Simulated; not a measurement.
## Electronic structure of C₃HSi (SMILES C#CC#[Si+]) (charge +1, triplet) in real space

```yaml
atoms:
  - { symbol: C, position_ang: [0.0000, 0.0000, -0.1559] }
  - { symbol: C, position_ang: [0.0000, 0.0000, 1.1481] }
  - { symbol: C, position_ang: [0.0000, 0.0000, -1.4169] }
  - { symbol: Si, position_ang: [0.0000, 0.0000, 2.9249] }
  - { symbol: H, position_ang: [0.0000, 0.0000, -2.5001] }
```

Geometry: B3LYP-D3(BJ)/def2-SVP; ⟨S²⟩ = 2.06, above the pure value of 2.00.

The calculation used an electronic-structure code, isolated molecule in a Gaussian basis; Kohn-Sham density functional theory, functional PBE0.

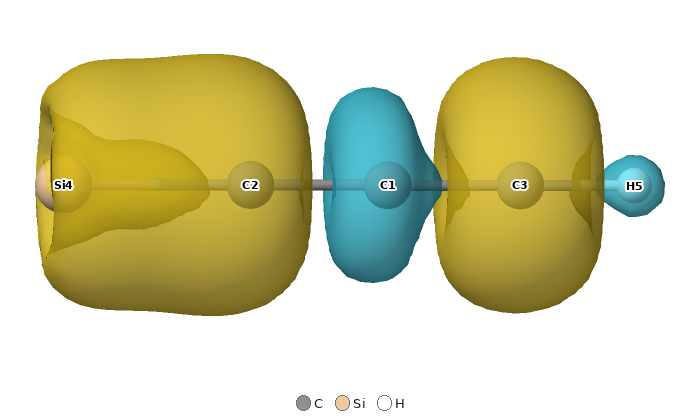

Figure 1. Isosurfaces of the spin density at +0.04 (yellow) and −0.04 e/Å³ (cyan), seen from one side.

**Where is the unpaired spin?**

The unpaired spin (2 electrons) lies mostly on C3 (about 0.8), C2 (about 0.7) and Si4 (about 0.5), in electrons by Hirshfeld's partition.

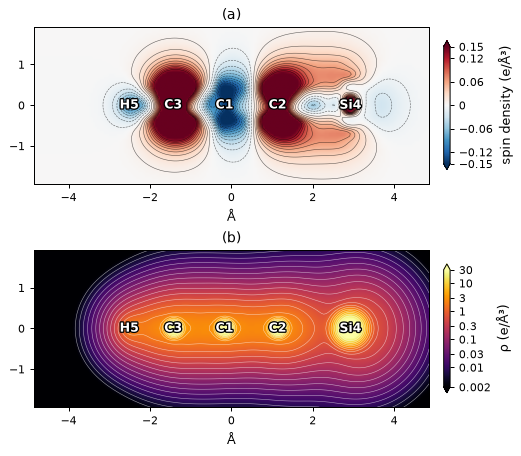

Figure 2. (a) spin density; (b) total electron density on a plane that holds the molecular axis.

**What do the fields say about this system?**

The section cuts through C, Si and H sites.
C–C (1.26 Å): the density is about 2.6 e/Å³ at the midpoint.
C–Si (1.78 Å): ρ at the midpoint is about 1 e/Å³.
C–H (1.08 Å): ρ is about 2.2 e/Å³ halfway.
C–C (1.30 Å): the density is about 2.4 e/Å³ at the midpoint.

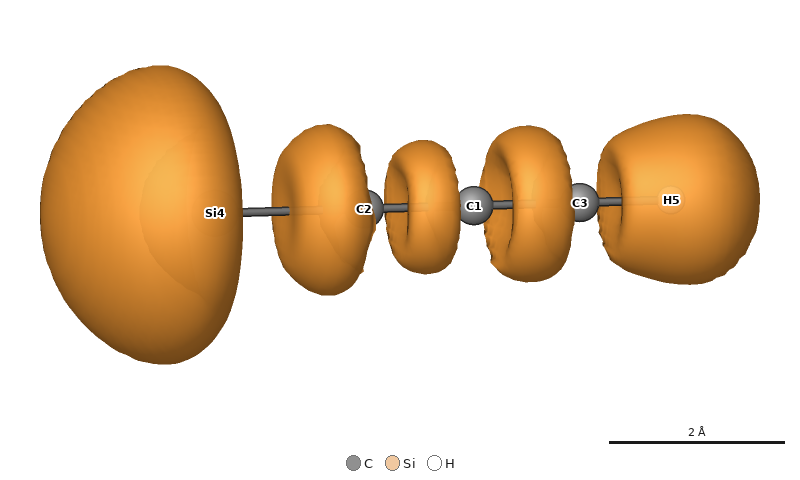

Figure 3. Isosurface of the ELF at 0.75 (orange), seen from one side. Only the valence region is drawn (cores and ρ < 0.01 e/Å³ removed).

**Describe the localisation domains.**

The ELF exceeds this value in two regions between bonded C–C atoms (shared pairs), one region between bonded C–Si atoms (shared pairs), one region around a hydrogen nucleus and one lobe on Si, pointing away from the bonds (non-bonding electrons).


C–C (1.26 Å): the ELF peaks at about 0.90 between the atoms (a multiple bond). C–Si (1.78 Å): the ELF peaks at about 0.95 between the atoms: localised, covalent bonding.

Cost: the run behind this (5 atoms in its input) took 34 s (wall time) on one thread of Arm Neoverse V1. The command was `dft run input.yaml --threads 1 --pin off --max-ram 2610MiB --events-out events.jsonl --progress --plain --runs-dir runs`. The host was shared with other jobs. The program was a development build.
